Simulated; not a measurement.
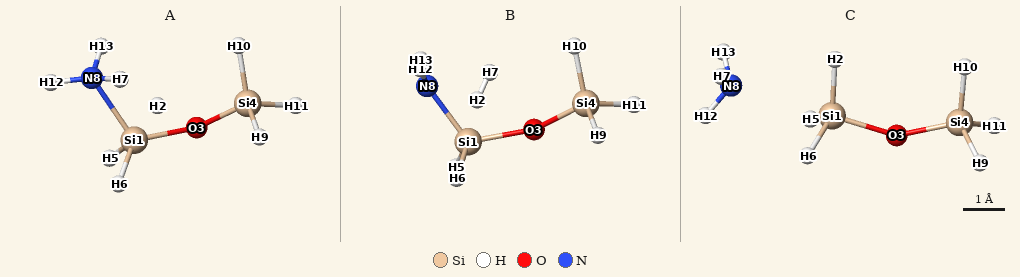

Three geometries of Si₂NH₉O: a saddle point and the two minima that it joins, in shuffled order. Style: ball-and-stick. Shown at a tilt. Sticks join atoms that are closer than about 1.2 times the sum of their covalent radii (a little more with hydrogen).

Stationary points at PBE0-D4/def2-TZVP, single-point energies with CCSD(T)/CBS, BHLYP-D4, B2PLYP, wB97X-V (def2-TZVPP where no basis is named). The energies are electronic, without zero-point or thermal terms, and both ends are the minima reached downhill from the saddle, with any fragments still in contact. CCSD(T)/CBS stands for a frozen-core estimate: MP2 correlation extrapolated from def2-TZVPP and def2-QZVPP, CCSD(T) minus MP2 from the smaller set.

Identify the saddle point and describe the reaction.

Frame A is the saddle point. Counted by bonded pieces, C holds NH₃ + Si₂H₆O and B holds H₂ + Si₂H₇NO. From C over the saddle to B, bonds form: Si1–N8 (2.59 → 1.87 → 1.70 Å), H2–H7 (2.88 → 1.19 → 0.75 Å). Bonds break: Si1–H2 (1.49 → 1.94 → 3.52 Å), H7–N8 (1.01 → 1.18 → 3.43 Å). The saddle has one imaginary mode, 1257i cm⁻¹. With CCSD(T)/CBS the barrier is 1.91 eV from C and 2.27 eV from B, and B lies 0.35 eV below C.

```tsv
level	barrier from C (eV)	barrier from B (eV)	B less C (eV)
CCSD(T)/CBS	1.91	2.27	−0.35
BHLYP-D4	2.03	2.36	−0.33
B2PLYP	1.96	2.28	−0.32
wB97X-V	1.90	2.20	−0.30
```

Against CCSD(T)/CBS, wB97X-V comes closest on the barrier from C (−0.02 eV) and BHLYP-D4 misses most (+0.11 eV).

Limits of the set-up: the start holds two separate molecules, 2.6 Å apart at their closest, whose relative position is a soft coordinate.

Run times: 12 of the runs behind this (inputs of 13 atoms) needed 1.6 to 91 s of wall time each (median 3.9 s), on 8 threads of Arm Neoverse V1. Among them: BHLYP-D4/def2-TZVPP (3 runs), 1.6 to 1.7 s each; wB97X-V/def2-TZVPP (3 runs), 4.4 to 4.7 s each; PBE0-D4/def2-TZVP vibrational analysis (3 runs), 84 to 91 s each. Launch command: `dft run in.yaml --threads 8 --pin off --events-out ev --progress --plain --max-ram 19148MiB`. Each time covers all that its run computed. The hosts were shared with other jobs. The program was a development build.
